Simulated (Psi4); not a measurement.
# AlH3NO (SMILES [NH2][Al][OH]) at U-r2SCAN/cc-pVTZ (density fitting, sweep point 2)

Wanted: a single-point energy of AlH3NO. Input form: a Python script.

The results are computed with Psi4 1.11.

## Step 1: The molecule

AlH3NO has 6 atoms, charge 0, and is taken as a doublet. SMILES: `[NH2][Al][OH]`. The coordinates come from a PBE0-D4/def2-TZVP relaxation.

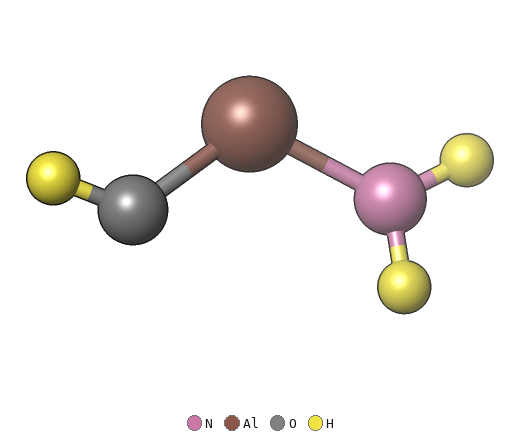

Viewed from a chosen angle; nitrogen pink, aluminium brown, oxygen grey, hydrogen yellow.

## Step 2: The energy at U-r2SCAN/cc-pVTZ (density fitting, sweep point 2)

Input file job.py:

```python
import psi4

psi4.set_memory(1600000000)
psi4.set_num_threads(1)
psi4.core.set_output_file('alh3no.out', False)

molecule = psi4.geometry("""
0 2
N     -0.923900     0.240200    -0.760800
Al     0.595200     0.601300     0.070700
O      1.194100    -0.618500     1.101200
H     -1.434300    -0.623600    -0.657200
H     -1.394700     0.861600    -1.396800
H      2.005700    -0.525100     1.596800
symmetry c1
""")

psi4.set_options({
    'basis': 'cc-pVTZ',
    'reference': 'uks',
    'scf_type': 'df',
    'guess': 'core',
})

energy_value, wavefunction = psi4.energy('r2scan', return_wfn=True)
print(f'r2scan energy: {energy_value:.10f} Eh')
```

The run is started by

```
$ python job.py
```

alh3no.out:

```text
=> Loading Basis Set <=

    Name: CC-PVTZ
    Role: ORBITAL
    Keyword: BASIS

         ---------------------------------------------------------
                                   SCF
                              UKS Reference
                        1 Threads,   1525 MiB Core
         ---------------------------------------------------------

  ==> Geometry <==

    Molecular point group: c1
    Full point group: C1

    Geometry (in Angstrom), charge = 0, multiplicity = 2:

       Center              X                  Y                   Z               Mass
    ------------   -----------------  -----------------  -----------------  -----------------
         N           -1.280411442031     0.083452239351    -0.900907630127    14.003074004430
         AL           0.238688557969     0.444552239351    -0.069407630127    26.981538530000
         O            0.837588557969    -0.775247760649     0.961092369873    15.994914619570
         H           -1.790811442031    -0.780347760649    -0.797307630127     1.007825032230
         H           -1.751211442031     0.704852239351    -1.536907630127     1.007825032230
         H            1.649188557969    -0.681847760649     1.456692369873     1.007825032230

  Running in c1 symmetry.

[... 131 lines left out ...]
                           Total Energy        Delta E     RMS |[F,P]|
[... 3 lines left out ...]
   @DF-UKS iter   3:  -357.11793986785511   -1.17330e+02   2.75020e-02 DIIS/ADIIS
[... 2 lines left out ...]
   @DF-UKS iter   6:  -366.62184832122136    4.78312e+00   1.98247e-02 DIIS/ADIIS
[... 2 lines left out ...]
   @DF-UKS iter   9:  -374.23055598004851   -9.98058e-03   6.99288e-04 DIIS/ADIIS
[... 2 lines left out ...]
   @DF-UKS iter  12:  -374.23430424580920   -7.45390e-06   6.52248e-06 DIIS
[... 2 lines left out ...]
   @DF-UKS iter  15:  -374.23430513983976   -1.45059e-08   4.32986e-07 DIIS
[... 10 lines left out ...]
   @S^2 Expected:                7.500000000E-01
[... 2 lines left out ...]
   @S   Observed:                5.000000000E-01
[... 38 lines left out ...]
    Final Occupation by Irrep:
              A
    DOCC [    15 ]
    SOCC [     1 ]
    NA   [    16 ]
    NB   [    15 ]

  @DF-UKS Final Energy:  -374.23430513983976

   => Energetics <=

    Nuclear Repulsion Energy =             93.7312134343162171
    One-Electron Energy =                -704.1573817390582235
    Two-Electron Energy =                 271.4740472549605101
    DFT Exchange-Correlation Energy =     -35.2821840900582799
    Empirical Dispersion Energy =           0.0000000000000000
    VV10 Nonlocal Energy =                  0.0000000000000000
    Total Energy =                       -374.2343051398397620

  UHF NO Occupations:
  HONO-2 :   14  A 1.9994879
  HONO-1 :   15  A 1.9989575
  HONO-0 :   16  A 1.0000000
  LUNO+0 :   17  A 0.0010425
  LUNO+1 :   18  A 0.0005121
  LUNO+2 :   19  A 0.0001022
  LUNO+3 :   20  A 0.0000110

Computation Completed

Properties will be evaluated at   0.000000,   0.000000,   0.000000 [a0]

Properties computed using the SCF density matrix

 Multipole Moments:

 ------------------------------------------------------------------------------------
     Multipole            Electronic (a.u.)      Nuclear  (a.u.)        Total (a.u.)
 ------------------------------------------------------------------------------------

 L = 1.  Multiply by 2.5417464519 to convert [e a0] to [Debye]
 Dipole X            :          2.0035786           -1.9880953            0.0154833
 Dipole Y            :          1.3418688           -1.1262401            0.2156287
 Dipole Z            :          0.6501693           -0.7510462           -0.1008769
 Magnitude           :                                                    0.2385616

 ------------------------------------------------------------------------------------

	total time  =         21 seconds =       0.35 minutes
```

Standard output:

```text
r2scan energy: -374.2343051398 Eh
```

It took 22 s on 1 thread of Intel Xeon 6975P-C (Granite Rapids), shared host; peak memory 1.3 GiB.

## Step 3: Results

Level: U-r2SCAN/cc-pVTZ (density fitting, sweep point 2).

```
                          quantity          value
                      total energy  -374.23431 Eh
                     dipole moment         0.61 D
HOMO energy (highest over α and β)       -4.87 eV
 LUMO energy (lowest over α and β)       -2.51 eV
                              ⟨S²⟩          0.753
```
